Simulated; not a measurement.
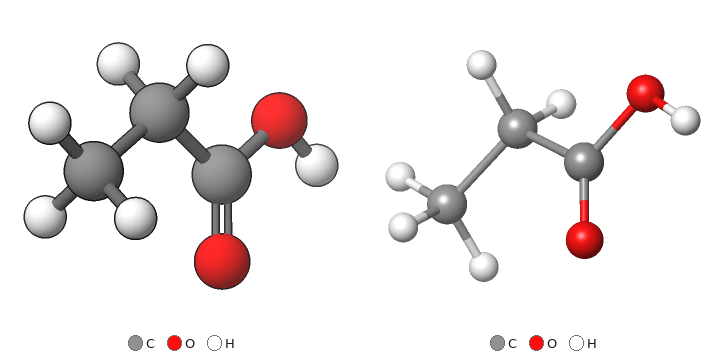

The same structure drawn twice, from different directions.

The geometry was computed by an optimisation with PBE0-D4/def2-TZVP.

What is the molecular formula?

Answer. C₃H₆O₂, 11 atoms: 3 carbon, 6 hydrogen and 2 oxygen.

Describe its rings.

Answer. It has no ring.

A run of the PBE0-D4/def2-TZVP relaxation behind this (11 atoms in its input) needed 16 s of wall time on 4 threads of Arm Neoverse V1. The host was shared with other jobs. The program was a development build.
